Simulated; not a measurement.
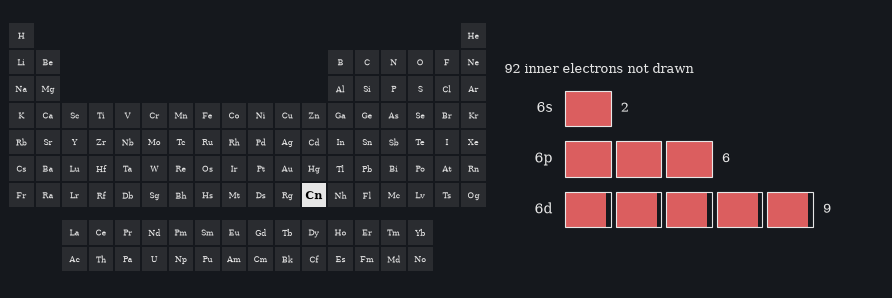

**Figure 1.** Left, the place of copernicium in the periodic table; right, the outer shells as the input fills them: a box for each of the 2l + 1 orbitals, shaded by the share of the shell that is filled, with the electron count at the right.

# Atomic calculation, with input and output: Cn³⁺

The Cn³⁺ ion in the configuration [Rn] 5f14 6d9 (high spin). Computed at this level: scalar-relativistic Kohn-Sham, LDA (Slater exchange, Perdew-Wang correlation), spin-polarised, spherical densities, finite nucleus (the in-house radial solver).

## Results in brief

```
                       quantity                      value
                        outcome                  converged
                   total energy        −46884.3708 hartree
                 kinetic energy         62007.6765 hartree
        electron–nucleus energy       −124816.6194 hartree
                 Hartree energy         16584.3186 hartree
    exchange–correlation energy        −659.746559 hartree
radius at density 0.001 e/bohr³                  3.49 bohr
                 SCF iterations                         15
                       hardware  1 CPU thread, shared host
```

## Input
```
Z 112
configuration [Rn] 5f14 6d9
relativity scalar-relativistic
functional lda,pw
spin polarised
nucleus finite rms 6.0716 fm
c 137.035999084
```

Energies in input and log are in hartree, lengths in bohr (the nuclear radius in fm).

## Output
```
1s      1   1.0000       -7057.40219521
2s      1   1.0000       -1437.42232406
2p      1   3.0000       -1081.00304419
3s      1   1.0000        -385.86517467
3p      1   3.0000        -290.78782954
3d      1   5.0000        -232.91850243
4s      1   1.0000        -110.80733115
4p      1   3.0000         -80.04114997
4d      1   5.0000         -58.04032369
4f      1   7.0000         -37.59512986
5s      1   1.0000         -29.48303317
5p      1   3.0000         -19.21454379
5d      1   5.0000         -11.20626604
5f      1   7.0000          -3.89233307
6s      1   1.0000          -6.22247805
6p      1   3.0000          -3.47319264
6d      1   5.0000          -1.46177610
1s      2   1.0000       -7057.40217763
2s      2   1.0000       -1437.42087143
2p      2   3.0000       -1081.00165242
3s      2   1.0000        -385.86438783
3p      2   3.0000        -290.78703779
3d      2   5.0000        -232.91735611
4s      2   1.0000        -110.80600671
4p      2   3.0000         -80.03988001
4d      2   5.0000         -58.03887463
4f      2   7.0000         -37.59375232
5s      2   1.0000         -29.48027483
5p      2   3.0000         -19.21188938
5d      2   5.0000         -11.20332377
5f      2   7.0000          -3.88726282
6s      2   1.0000          -6.21208672
6p      2   3.0000          -3.45604118
6d      2   4.0000          -1.44142445
Etot -46884.370804682076
Ekin 62007.676522711066
Encl -124816.61937017232
Eh 16584.318601845865
Exc -659.746559066685
err 1.0848581128755934e-08
it 15
```

## Orbitals

```tsv
orbital	occupation	energy (eV)	⟨r⟩ (bohr)	outer maximum (bohr)
1s up	1	−192041.7	0.009816	0.00528
1s down	1	−192041.7	0.009816	0.00528
2s up	1	−39114.3	0.04122	0.0343
2s down	1	−39114.2	0.04122	0.0343
2p up	3	−29415.6	0.04157	0.0319
2p down	3	−29415.6	0.04157	0.0319
3s up	1	−10499.9	0.1076	0.0994
3s down	1	−10499.9	0.1076	0.0994
3p up	3	−7912.7	0.1173	0.108
3p down	3	−7912.7	0.1173	0.108
3d up	5	−6338.0	0.1083	0.0895
3d down	5	−6338.0	0.1083	0.0895
4s up	1	−3015.2	0.2296	0.220
4s down	1	−3015.2	0.2296	0.220
4p up	3	−2178.0	0.2579	0.247
4p down	3	−2178.0	0.2579	0.247
4d up	5	−1579.4	0.2664	0.250
4d down	5	−1579.3	0.2664	0.250
4f up	7	−1023.0	0.2528	0.210
4f down	7	−1023.0	0.2528	0.210
5s up	1	−802.274	0.4528	0.439
5s down	1	−802.199	0.4528	0.439
5p up	3	−522.854	0.5245	0.503
5p down	3	−522.782	0.5245	0.503
5d up	5	−304.938	0.5922	0.554
5d down	5	−304.858	0.5921	0.554
6s up	1	−169.322	0.9263	0.871
6s down	1	−169.039	0.9255	0.871
5f up	7	−105.916	0.7093	0.613
5f down	7	−105.778	0.7087	0.613
6p up	3	−94.510	1.159	1.06
6p down	3	−94.044	1.158	1.06
6d up	5	−39.777	1.604	1.37
6d down	4	−39.223	1.607	1.37
```

## Slater integrals of the outer shells (hartree)

| integral | value |
| --- | --- |
| F0(6d,6d) | 0.5622 |
| F2(6d,6d) | 0.3021 |
| F4(6d,6d) | 0.2037 |
| F0(6d,6p) | 0.6392 |
| F2(6d,6p) | 0.3177 |
| G1(6d,6p) | 0.3582 |
| G3(6d,6p) | 0.2265 |
| F0(6d,5f) | 0.6991 |
| F2(6d,5f) | 0.2118 |
| F4(6d,5f) | 0.1059 |
| G1(6d,5f) | 0.0700 |
| G3(6d,5f) | 0.0641 |
| G5(6d,5f) | 0.0521 |
| F0(6p,6p) | 0.7754 |

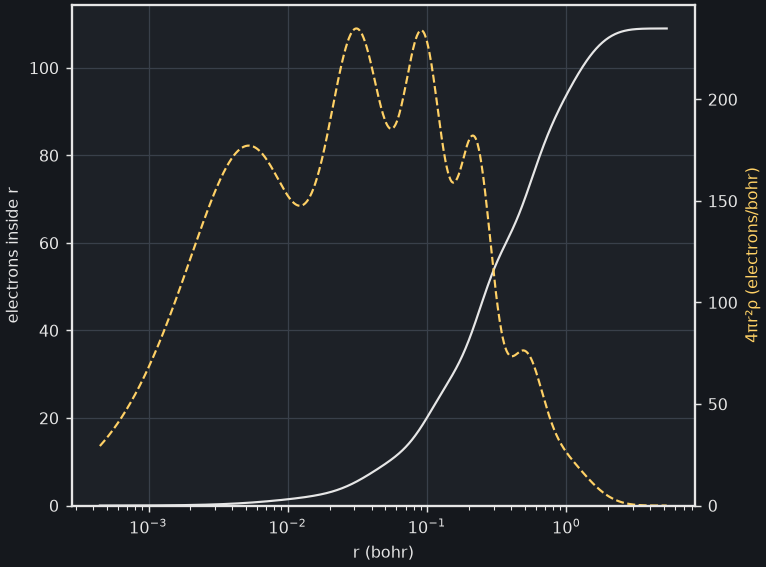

**Figure 2.** The number of electrons inside radius r (solid) and the radial density 4πr²ρ (dashed). The count levels off at 109 electrons. Half of them lie within 0.306 bohr, 90 % within 1.19 bohr and 99 % within 2.30 bohr. The radial density has minima at 0.0122, 0.0553, 0.154 and 0.405 bohr, where the count stands at 1.8, 10.5, 30.2 and 62.8; these part the shells that the density resolves.

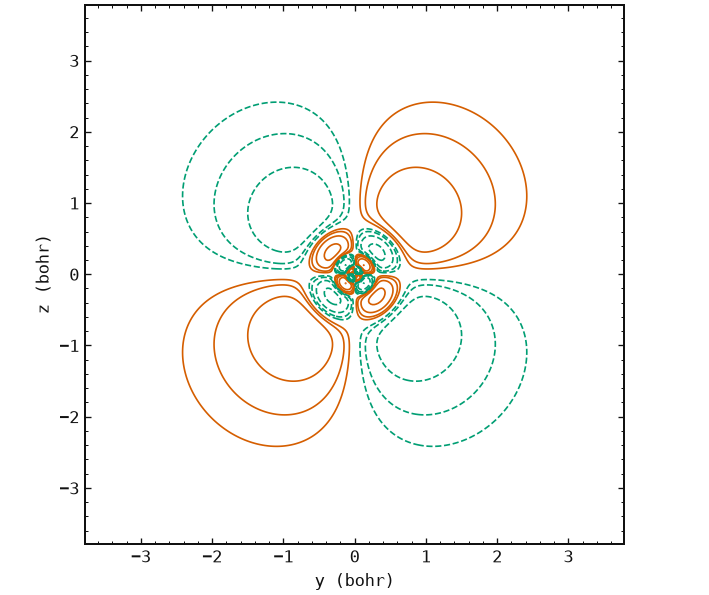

**Figure 3.** The 6d(yz) orbital of down spin. The radial function comes from the spherical calculation and is multiplied by a real spherical harmonic; the overall sign is chosen so that the largest lobe of P(r) is positive; at the scalar-relativistic level it is the large component. In the yz plane through the nucleus, contours of ψ are drawn, solid for positive and dashed for negative values, each about twice the one before. It has the nodal planes xy and xz and 3 radial nodes, at r = 0.118, 0.301 and 0.708 bohr. The outermost maximum of P² lies at 1.37 bohr, ⟨r⟩ = 1.61 bohr, 90 % of the charge lies within 2.37 bohr, and the eigenvalue is −39.2 eV, with 4 electrons in the shell for this spin.

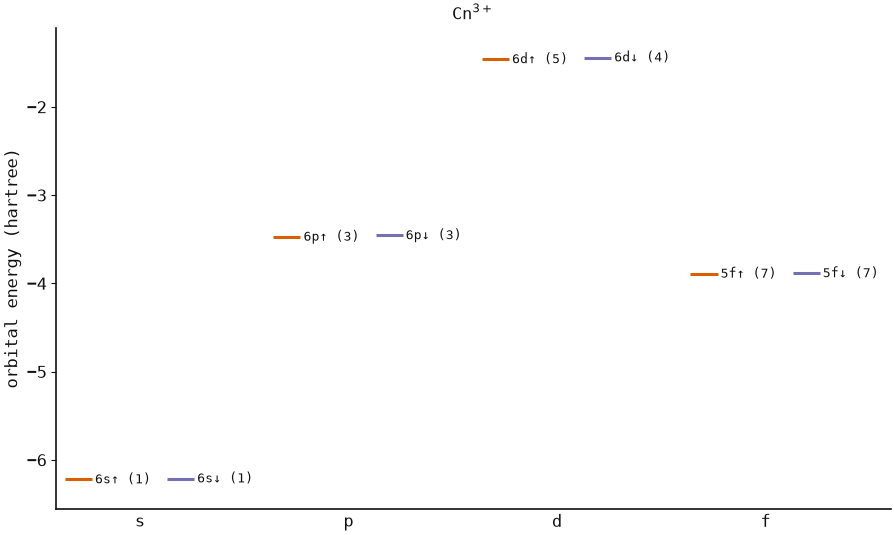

**Figure 4.** The outer levels are drawn by angular momentum (occupations in brackets, up spins at the left of each column and down spins at the right). The highest occupied level is 6d down at −1.44 hartree. The highest 6 occupied levels, from the top down, are 6d down (−1.44 hartree), 6d up (−1.46 hartree), 6p down (−3.46 hartree), 6p up (−3.47 hartree), 5f down (−3.89 hartree), 5f up (−3.89 hartree). The largest exchange splitting (down less up) among the shells drawn in both spins is that of 6d, 0.0204 hartree.

Run time: the run behind this took 0.27 s of wall time on one thread (processor not recorded).
